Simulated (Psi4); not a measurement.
**Run report: GeH₃S, excited-state calculation**

- system: GeH₃S, multiplicity 2, SMILES [SH][GeH2]
- method: CIS/aug-cc-pVDZ-DK, UHF, sfX2C (Psi4 1.11)

The geometry comes from this level: PBE0-D4/def2-TZVP.

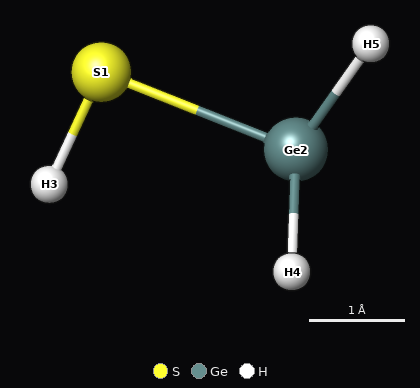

Figure 1. The structure (ball-and-stick view, seen at a tilt; atoms are numbered from 1 in the order of the input). Sticks mark near contacts.

## Input file (run.py)
```python
import psi4

psi4.set_memory(1600000000)
psi4.set_num_threads(1)
psi4.core.set_output_file('output.dat', False)

mol = psi4.geometry("""
0 2
S
Ge 1 2.220144
H 1 1.342997 2 94.43897
H 2 1.550138 1 109.45543 3 -47.19354
H 2 1.545471 4 110.78333 3 136.36621
symmetry c1
""")

psi4.set_options({
    'basis': 'aug-cc-pVDZ-DK',
    'reference': 'uhf',
    'save_jk': True,
    'relativistic': 'x2c',
})

from psi4.driver.procrouting.response.scf_response import tdscf_excitations
result, w = psi4.energy("hf", return_wfn=True)
states = tdscf_excitations(w, states=3, tda=True)
for k, s in enumerate(states, 1):
    print(f"root {k}: {s['EXCITATION ENERGY'] * 27.211386:.4f} eV  f = {s['OSCILLATOR STRENGTH (LEN)']:.4f}  {s['SYMMETRY']}")
print('E =', round(result, 9))
```

Run on 1 thread of Intel Xeon @ 2.90GHz (Ice Lake), 16 GiB of memory available, shared host.

Command:
```bash
python run.py
```

## Log
```
Relativistic analytic gradients are not implemented yet, re-routing to finite differences.

   => Loading Basis Set <=

    Name: AUG-CC-PVDZ-DK
    Role: ORBITAL
    Keyword: BASIS

         ---------------------------------------------------------
                                   SCF
                              UHF Reference
                        1 Threads,   1525 MiB Core
         ---------------------------------------------------------

  ==> Geometry <==

    Molecular point group: c1
    Full point group: C1

    Geometry (in Angstrom), charge = 0, multiplicity = 2:

       Center              X                  Y                   Z               Mass
    ------------   -----------------  -----------------  -----------------  -----------------
         S           -0.013280747431    -0.008156925253    -1.555313793593    31.972071174400
         GE          -0.013280747431    -0.008156925253     0.664830206407    73.921177761000
         H           -0.013280747431     1.330811541429    -1.659257948025     1.007825032230
         H            1.059046269796     0.985053380461     1.181140070532     1.007825032230
         H            0.349656747133    -1.458808102765     1.055173834593     1.007825032230

  Running in c1 symmetry.

  Rotational constants: A =      2.76261  B =      0.14462  C =      0.14008 [cm^-1]
  Rotational constants: A =  82820.83193  B =   4335.70892  C =   4199.49492 [MHz]
  Nuclear repulsion =  162.595039815992408

  Charge       = 0
  Multiplicity = 2
  Electrons    = 51
  Nalpha       = 26
  Nbeta        = 25

  ==> Algorithm <==

  SCF Algorithm Type is DF.
  DIIS enabled.
  MOM disabled.
  Fractional occupation disabled.
  Guess Type is SAD.
  Energy threshold   = 1.00e-06
  Density threshold  = 1.00e-06
  Integral threshold = 1.00e-12

  ==> Primary Basis <==

  Basis Set: AUG-CC-PVDZ-DK
    Blend: AUG-CC-PVDZ-DK
    Number of shells: 40
    Number of basis functions: 90
    Number of Cartesian functions: 95
    Spherical Harmonics?: true
    Max angular momentum: 2

   => Loading Basis Set <=

    Name: (AUG-CC-PVDZ-DK AUX)
    Role: JKFIT
    Keyword: DF_BASIS_SCF

   => Loading Basis Set <=

    Name: (AUG-CC-PVDZ-DK AUX)
    Role: DECON
    Keyword: BASIS_RELATIVISTIC

  ==> Integral Setup <==

  DFHelper Memory: AOs need 0.031 GiB; user supplied 1.118 GiB.
  SCF_SUBTYPE=INCORE selected. In-core MEM_DF algorithm will be used.
  Using in-core AOs.

  ==> MemDFJK: Density-Fitted J/K Matrices <==

    J tasked:                   Yes
    K tasked:                   Yes
    wK tasked:                   No
    Memory [MiB]:              1144
    Algorithm:                 Core
    Schwarz Cutoff:           1E-12
    Mask sparsity (%):       0.0000
    Fitting Condition:        1E-10

   => Auxiliary Basis Set <=

  Basis Set: (AUG-CC-PVDZ-DK AUX)
    Blend: DEF2-UNIVERSAL-JKFIT
    Number of shells: 116
    Number of basis functions: 448
    Number of Cartesian functions: 586
    Spherical Harmonics?: true
    Max angular momentum: 5

 OEINTS: Using relativistic (X2C) overlap, kinetic, and potential integrals.
         ------------------------------------------------------------
         Spin-Free X2C Integrals at the One-Electron Level (SFX2C-1e)
         ------------------------------------------------------------

  ==> X2C Options <==

    Computational Basis: AUG-CC-PVDZ-DK
    X2C Basis: (AUG-CC-PVDZ-DK AUX)
    The X2C Hamiltonian will be computed in the X2C Basis

    Comparing only 90 out of 169 elements of H_Dirac

    The 1-norm of |H_X2C - H_Dirac| is: 582.956902714174

    WARNING: The X2C and Dirac Hamiltonians have substatially different eigenvalues!
             This is probably caused by the recontraction of the basis set.

  Minimum eigenvalue in the overlap matrix is 9.0858046897E-04.
  Reciprocal condition number of the overlap matrix is 1.2743757925E-04.
    Using symmetric orthogonalization.

  ==> Pre-Iterations <==

  SCF Guess: Superposition of Atomic Densities via on-the-fly atomic UHF (no occupation information).

   -------------------------
    Irrep   Nso     Nmo
   -------------------------
     A         90      90
   -------------------------
    Total      90      90
   -------------------------

  ==> Iterations <==

                           Total Energy        Delta E     RMS |[F,P]|

   @DF-UHF iter SAD: -2492.99957881912997   -2.49300e+03   0.00000e+00
   @DF-UHF iter   1: -2496.51801638481084   -3.51844e+00   1.36736e-02 ADIIS/DIIS
   @DF-UHF iter   2: -2497.17278634886998   -6.54770e-01   7.00442e-03 ADIIS/DIIS
   @DF-UHF iter   3: -2497.34674900103937   -1.73963e-01   7.03938e-04 ADIIS/DIIS
   @DF-UHF iter   4: -2497.35506327720896   -8.31428e-03   3.57579e-04 ADIIS/DIIS
   @DF-UHF iter   5: -2497.35792372471951   -2.86045e-03   1.80356e-04 ADIIS/DIIS
   @DF-UHF iter   6: -2497.35903462546958   -1.11090e-03   8.72678e-05 DIIS
   @DF-UHF iter   7: -2497.35928102664820   -2.46401e-04   3.56297e-05 DIIS
   @DF-UHF iter   8: -2497.35931940363434   -3.83770e-05   1.29929e-05 DIIS
   @DF-UHF iter   9: -2497.35932369935699   -4.29572e-06   5.68648e-06 DIIS
   @DF-UHF iter  10: -2497.35932466845406   -9.69097e-07   2.32195e-06 DIIS
   @DF-UHF iter  11: -2497.35932485094918   -1.82495e-07   6.64589e-07 DIIS
  Energy and wave function converged.

  ==> Post-Iterations <==

   @Spin Contamination Metric:   7.570256354E-03
   @S^2 Expected:                7.500000000E-01
   @S^2 Observed:                7.575702564E-01
   @S   Expected:                5.000000000E-01
   @S   Observed:                5.000000000E-01

    Orbital Energies [Eh]
    ---------------------

    Alpha Occupied:

       1A   -410.836220     2A    -92.251295     3A    -53.455355
       4A    -46.552211     5A    -46.550089     6A    -46.549539
       7A     -9.014701     8A     -7.428374     9A     -6.647269
      10A     -6.645814    11A     -6.643628    12A     -5.240466
      13A     -5.235563    14A     -5.233697    15A     -1.624949
      16A     -1.623371    17A     -1.621660    18A     -1.619928
      19A     -1.618526    20A     -0.977661    21A     -0.729644
      22A     -0.552526    23A     -0.483993    24A     -0.457485
      25A     -0.406364    26A     -0.322564

    Alpha Virtual:

      27A      0.035239    28A      0.042833    29A      0.056081
      30A      0.065206    31A      0.077783    32A      0.088404
      33A      0.118932    34A      0.127719    35A      0.143116
      36A      0.144948    37A      0.153563    38A      0.174150
      39A      0.176336    40A      0.203213    41A      0.223312
      42A      0.235359    43A      0.266136    44A      0.289698
      45A      0.312278    46A      0.352371    47A      0.355052
      48A      0.370182    49A      0.405563    50A      0.423292
      51A      0.431457    52A      0.447305    53A      0.469463
      54A      0.480830    55A      0.504399    56A      0.526329
      57A      0.544438    58A      0.556315    59A      0.576342
      60A      0.588516    61A      0.654563    62A      0.672401
      63A      0.700089    64A      0.734550    65A      0.786593
      66A      0.820300    67A      0.843066    68A      0.933506
      69A      0.944358    70A      0.955077    71A      0.993634
      72A      1.007939    73A      1.150629    74A      1.177572
      75A      1.235547    76A      1.243612    77A      1.271129
      78A      1.284601    79A      1.319318    80A      1.401981
      81A      1.625099    82A      1.831324    83A      1.885785
      84A      1.910683    85A      1.960956    86A      1.987223
      87A      2.023953    88A      2.089391    89A      2.250840
      90A      2.388531

    Beta Occupied:

       1A   -410.833906     2A    -92.250049     3A    -53.453635
       4A    -46.549557     5A    -46.548993     6A    -46.548039
       7A     -9.013313     8A     -7.422743     9A     -6.645393
      10A     -6.644192    11A     -6.640385    12A     -5.234557
      13A     -5.232801    14A     -5.228383    15A     -1.622402
      16A     -1.620083    17A     -1.618444    18A     -1.616636
      19A     -1.615549    20A     -0.966778    21A     -0.684265
      22A     -0.545866    23A     -0.467088    24A     -0.433552
      25A     -0.380345

    Beta Virtual:

      26A      0.014011    27A      0.037825    28A      0.045138
      29A      0.057091    30A      0.073480    31A      0.084621
      32A      0.091678    33A      0.122791    34A      0.136907
      35A      0.146857    36A      0.149675    37A      0.163078
      38A      0.181576    39A      0.197566    40A      0.210908
      41A      0.232435    42A      0.249261    43A      0.273507
      44A      0.301925    45A      0.322086    46A      0.359297
      47A      0.362027    48A      0.388667    49A      0.410804
      50A      0.429322    51A      0.438198    52A      0.456516
      53A      0.473968    54A      0.487379    55A      0.512998
      56A      0.535398    57A      0.554399    58A      0.561632
      59A      0.582693    60A      0.597719    61A      0.677420
      62A      0.685847    63A      0.711422    64A      0.746502
      65A      0.803968    66A      0.839027    67A      0.872944
      68A      0.947436    69A      0.956213    70A      0.966277
      71A      0.998956    72A      1.014041    73A      1.159688
      74A      1.183181    75A      1.242249    76A      1.247986
      77A      1.273843    78A      1.292090    79A      1.330791
      80A      1.405950    81A      1.627987    82A      1.839127
      83A      1.887747    84A      1.917085    85A      1.966177
      86A      1.991676    87A      2.031537    88A      2.097279
      89A      2.259011    90A      2.389302

    Final Occupation by Irrep:
              A
    DOCC [    25 ]
    SOCC [     1 ]
    NA   [    26 ]
    NB   [    25 ]

  @DF-UHF Final Energy: -2497.35932485094918

   => Energetics <=

    Nuclear Repulsion Energy =            162.5950398159924077
    One-Electron Energy =               -3799.7688786309249735
    Two-Electron Energy =                1139.8145139639832450
    Total Energy =                      -2497.3593248509491787

  UHF NO Occupations:
  HONO-2 :   24  A 1.9993046
  HONO-1 :   25  A 1.9974843
  HONO-0 :   26  A 1.0000000
  LUNO+0 :   27  A 0.0025157
  LUNO+1 :   28  A 0.0006954
  LUNO+2 :   29  A 0.0002659
  LUNO+3 :   30  A 0.0001925

Computation Completed

Properties will be evaluated at   0.000000,   0.000000,   0.000000 [a0]

Properties computed using the SCF density matrix

 Multipole Moments:

 ------------------------------------------------------------------------------------
     Multipole            Electronic (a.u.)      Nuclear  (a.u.)        Total (a.u.)
 ------------------------------------------------------------------------------------

 L = 1.  Multiply by 2.5417464519 to convert [e a0] to [Debye]
 Dipole X            :         -1.4509097            1.4323111           -0.0185986
 Dipole Y            :         -0.5569856            0.8797136            0.3227280
 Dipole Z            :          6.1611289           -5.7322917            0.4288372
 Magnitude           :                                                    0.5370295

 ------------------------------------------------------------------------------------

	total time  =          3 seconds =       0.05 minutes

******************************************************************************************
**********                               WARNING                                **********
**********       The names of excited state variables changed between 1.5       **********
**********     and 1.6. For a quick solution, remove the symmetry specifier     **********
**********   from the variable name. For full details, see 'Notes on Psivars'   **********
**********                        in the documentation.                         **********
******************************************************************************************

         ---------------------------------------------------------
                         TDSCF excitation energies
         ---------------------------------------------------------

  ==> Options <==

     Residual threshold  : 1.0000e-04
     Initial guess       : denominators
     Reference           : UHF
     Solver type         : TDA (Davidson)

  ==> Requested Excitations <==

      3 singlet states with A symmetry

  ==> Seeking the lowest 3 singlet states with A symmetry

                         Generalized Davidson Solver

  ==> Options <==

    Max number of iterations        = 60
    Eigenvector tolerance           = 1.0000e-04
    Max number of expansion vectors = 600

  => Iterations <=
                           Max[D[value]]     Max[|R|]   # vectors
  DavidsonSolver iter   1:   2.27133e-01  8.54884e-02     12
  DavidsonSolver iter   2:   3.43318e-02  4.55590e-02     15
  DavidsonSolver iter   3:   6.22507e-03  1.86207e-02     18
  DavidsonSolver iter   4:   1.35835e-03  1.44382e-02     21
  DavidsonSolver iter   5:   4.80171e-04  9.41010e-03     24
  DavidsonSolver iter   6:   1.50156e-04  5.47188e-03     27
  DavidsonSolver iter   7:   5.37216e-05  3.01557e-03     30
  DavidsonSolver iter   8:   1.20376e-05  1.16122e-03     33
  DavidsonSolver iter   9:   1.52331e-06  6.78711e-04     36
  DavidsonSolver iter  10:   6.08646e-07  5.70507e-04     39
  DavidsonSolver iter  11:   2.91606e-07  4.60588e-04     42
  DavidsonSolver iter  12:   1.54708e-07  3.67924e-04     45
  DavidsonSolver iter  13:   5.24203e-08  1.66556e-04     47
  DavidsonSolver iter  14:   7.21141e-09  5.86390e-05     48      Converged

******************************************************************************************
**********                               WARNING                                **********
**********  Length-gauge rotatory strengths are **NOT** gauge-origin invariant  **********
******************************************************************************************

                                    Excitation Energy         Total Energy        Oscillator Strength             Rotatory Strength
     #   Sym: GS->ES (Trans)        au              eV              au          au (length)    au (velocity)    au (length)    au (velocity)
    ---- -------------------- --------------- --------------- --------------- --------------- --------------- --------------- ---------------
     1        A->A (1 A)       0.17478         4.75602        -2497.18454      0.0015          0.0018          0.0039          0.0090
     2        A->A (1 A)       0.18254         4.96729        -2497.17678      0.0740          0.0502         -0.0083         -0.0220
     3        A->A (1 A)       0.19359         5.26792        -2497.16573      0.0196          0.0189         -0.0036         -0.0023

Contributing excitations
Only contributions with abs(coeff) > 1.00e-01 will be printed:

Excited State    1 (1 A):   0.17478 au   260.69 nm f = 0.0015
Alpha orbitals:
  Sums of squares: Xssq =  2.651651e-01
     26a (a) ->  28a (a)   -0.330974 (10.954%)
     26a (a) ->  34a (a)    0.290344 ( 8.430%)
     26a (a) ->  35a (a)    0.122702 ( 1.506%)
     26a (a) ->  37a (a)    0.122424 ( 1.499%)
Beta orbitals:
  Sums of squares: Xssq =  7.348349e-01
     25a (b) ->  26a (b)   -0.737029 (54.321%)
     25a (b) ->  27a (b)    0.167191 ( 2.795%)
     25a (b) ->  28a (b)   -0.117377 ( 1.378%)
     25a (b) ->  30a (b)   -0.135492 ( 1.836%)
     25a (b) ->  31a (b)    0.185617 ( 3.445%)
     25a (b) ->  34a (b)    0.207378 ( 4.301%)

Excited State    2 (1 A):   0.18254 au   249.60 nm f = 0.0740
Alpha orbitals:
  Sums of squares: Xssq =  7.529616e-01
     26a (a) ->  28a (a)    0.617592 (38.142%)
     26a (a) ->  34a (a)   -0.418795 (17.539%)
     26a (a) ->  35a (a)   -0.251617 ( 6.331%)
     26a (a) ->  37a (a)   -0.219284 ( 4.809%)
Beta orbitals:
  Sums of squares: Xssq =  2.470384e-01
     25a (b) ->  26a (b)   -0.410097 (16.818%)
     25a (b) ->  27a (b)    0.105449 ( 1.112%)
     25a (b) ->  31a (b)    0.112695 ( 1.270%)
     25a (b) ->  34a (b)    0.131090 ( 1.718%)

Excited State    3 (1 A):   0.19359 au   235.36 nm f = 0.0196
Alpha orbitals:
  Sums of squares: Xssq =  9.768925e-01
     25a (a) ->  40a (a)   -0.117945 ( 1.391%)
     26a (a) ->  27a (a)    0.768219 (59.016%)
     26a (a) ->  28a (a)    0.172484 ( 2.975%)
     26a (a) ->  31a (a)   -0.155569 ( 2.420%)
     26a (a) ->  34a (a)    0.290444 ( 8.436%)
     26a (a) ->  37a (a)   -0.286131 ( 8.187%)
     26a (a) ->  38a (a)   -0.204067 ( 4.164%)
Beta orbitals:
  Sums of squares: Xssq =  2.310750e-02

******************************************************************************************
**********                               WARNING                                **********
**********       The names of excited state variables changed between 1.5       **********
**********     and 1.6. For a quick solution, remove the symmetry specifier     **********
**********   from the variable name. For full details, see 'Notes on Psivars'   **********
**********                        in the documentation.                         **********
******************************************************************************************
```

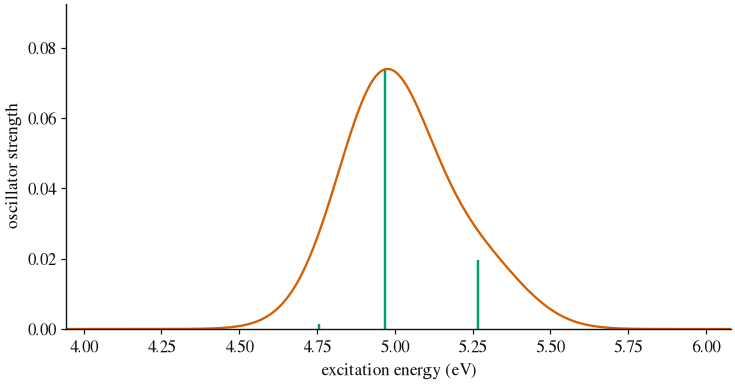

Figure 2. Computed excitations as sticks (degenerate states added up, dark ones marked on the axis), with a Gaussian envelope of 0.35 eV full width at half maximum, scaled to the tallest. Of the 3 states the lowest lies at 4.76 eV (f = 0.002); the strongest line is at 4.97 eV, or 250 nm (f = 0.074).

## Summary

- outcome: converged
- total energy: −2497.359325 hartree
- basis functions: 90
- ⟨S²⟩: 0.758
- lowest excitation: 4.76 eV
- wall time: 5.4 s
- peak memory: 0.33 GiB
